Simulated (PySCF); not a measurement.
**Run report: C$_{2}$H$_{2}$ (charge +1), single-point calculation**

- system: C$_{2}$H$_{2}$, charge +1, multiplicity 2
- method: wB97M-V/def2-TZVPPD, UKS (PySCF 2.14.0)

The geometry is that of the parent species in another charge or spin state. The geometry comes from this level: PBE0-D4/def2-TZVP.

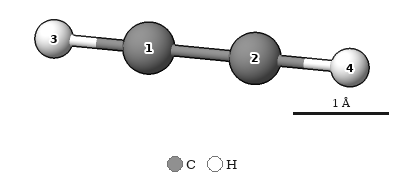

Figure 1. The input geometry (ball-and-stick view, seen at a tilt; atoms are numbered from 1 in the order of the input).

### The input (input.py)
```python
from pyscf import gto, dft

mol = gto.M(
    atom='''
C      0.293852    -1.024421     0.378701
C     -0.293852     1.024421    -0.378701
H      0.816740    -2.846872     1.052388
H     -0.816740     2.846872    -1.052388
''',
    max_memory=1860,
    spin=1,
    charge=1,
    basis='def2-tzvppd',
    verbose=3,
    unit='bohr',
)

mf = dft.UKS(mol, xc='wb97m-v')
mf.grids.level = 5
mf.nlcgrids.level = 1
mf.conv_tol = 1e-10
mf.kernel()
if not mf.converged:
    mf = mf.newton().run(mf.mo_coeff, mf.mo_occ)

etot = mf.e_tot
print('Final energy', etot)
```

Run as:
```bash
OMP_NUM_THREADS=1 python input.py
```

### Output
```
WARN: 1 small eigenvectors of overlap matrix removed because of linear dependency between AOs.

WARN: HOMO -0.331990432647111 >= LUMO -0.331990432647111

converged SCF energy = -76.9103041081227  <S^2> = 0.75144724  2S+1 = 2.0014467
Final energy -76.91030410812269
```

### Summary

- outcome: converged
- total energy: −76.910304 hartree
- basis functions: 108
- ⟨S²⟩: 0.751
- hardware: 1 thread of Arm Neoverse V2, 24 GiB of memory available, shared host
- wall time: 54 s
- peak memory: 0.61 GiB

### Remarks

Further notes kept with the run: dipole of an ion depends on the origin.
